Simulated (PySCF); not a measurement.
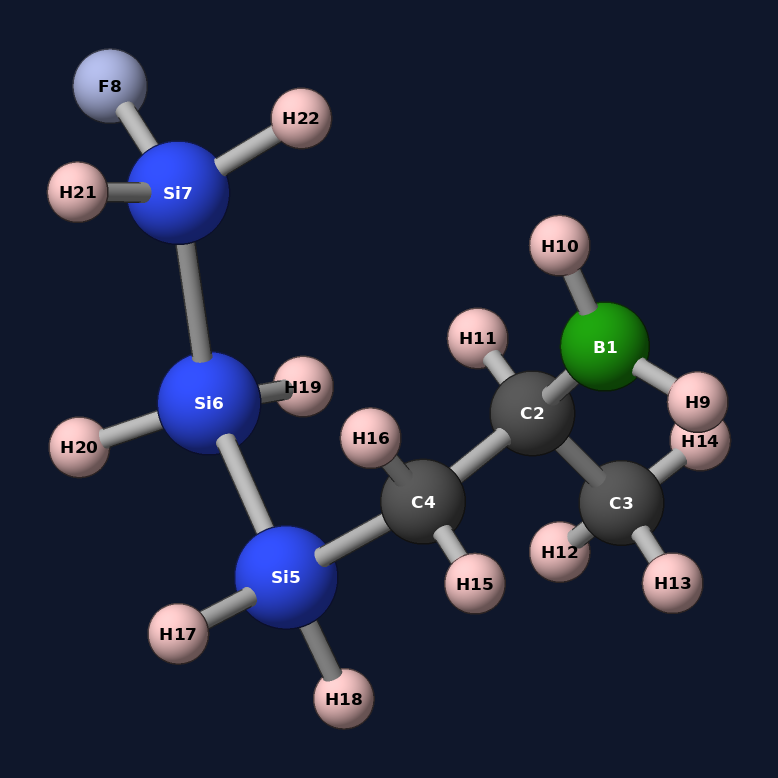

Computed geometry: GFN2-xTB optimisation. No frequency run is at hand to confirm it as a minimum. Method: GIAO PBE0/pcSseg-1 NMR shielding, non-relativistic, gas phase (PySCF 2.14.0). Principal shieldings σ11 ≤ σ22 ≤ σ33, span Ω = σ33 − σ11, skew κ = 3(σiso − σ22)/Ω.

Give the shielding tensors of the F atoms.

```
atom    σ11    σ22    σ33   σiso     Ω      κ
  F8  361.3  449.4  460.0  423.6  98.7  −0.78
```

Shieldings and span in ppm.

The geometry is semi-empirical. Around B, Si such bond lengths and angles can be off by a tenth of an ångström or more and by several degrees, and values that hang on the shape move with them.

The PBE0/pcSseg-1 NMR shielding run behind this (22 atoms in its input) took 81 s on one thread of Arm Neoverse N1, with a peak memory of 1.1 GiB. The host was shared, so the time is rough.
